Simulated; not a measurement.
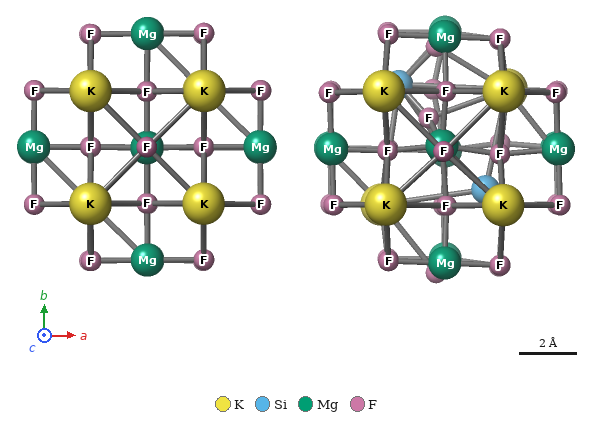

Two geometries of a defect cell of composition K$_{6}$Si$_{2}$Mg$_{8}$F$_{24}$, drawn at one scale. One is the start of a relaxation, the other its converged end. Style: ball-and-stick. Shown: the atoms within 5.0 Å of the atom that moves most (axes of the cell of the calculation (origin shifted)), along the c axis.

Computed with DFT, PBEsol, PAW, plane waves. Set-up: plane-wave cutoff 420 eV; k-point mesh 1 × 1 × 1; mesh shifted by (0.25, 0.25, 0.25); no spin polarisation; atoms relaxed in a fixed cell; force threshold 0.03 eV/Å; at most 80 steps.

### Which geometry has the lower energy?

The right one is the relaxed one. Over 26 geometry steps the energy falls by 1.715 eV per cell of the calculation. Largest force component: 0.77 eV/Å at the start, 0.029 eV/Å at the end. An F atom moves most: 1.17 Å roughly along [−1 2 0]. By element the largest moves are F 1.17 Å, Si 0.77 Å, K 0.26 Å, Mg 0.19 Å. The lattice vectors keep their values. Some distances before and after: F–Si 2.803 → 1.700 Å, F–Si 2.824 → 1.926 Å, F–Si 2.783 → 1.941 Å, F–Si 2.814 → 2.104 Å. New near contacts form: F–Si (2.80 → 1.70 Å), Mg–Si (3.46 → 2.80 Å). Bond angles that change, for instance: Mg–F–Mg 179.6° → 118.1°, F–Mg–F 179.3° → 147.3°, F–Mg–F 87.6° → 119.2°.

Limits of the set-up: the periodic images lie only 8.0 Å apart, so the values are limited by the cell's size.

Time and hardware: the PBEsol relaxation behind this (40 atoms in its input) needed 21 s of wall time on one NVIDIA GB300 GPU, with 8 threads of Arm Neoverse V2. Launch command: `dft run in.yaml --threads 8 --pin off --max-ram 118750MiB --runs-dir r --events-out ev --progress --plain --backend cuda --devices 0,`. The host was shared, so the time is rough. The program was a development build.
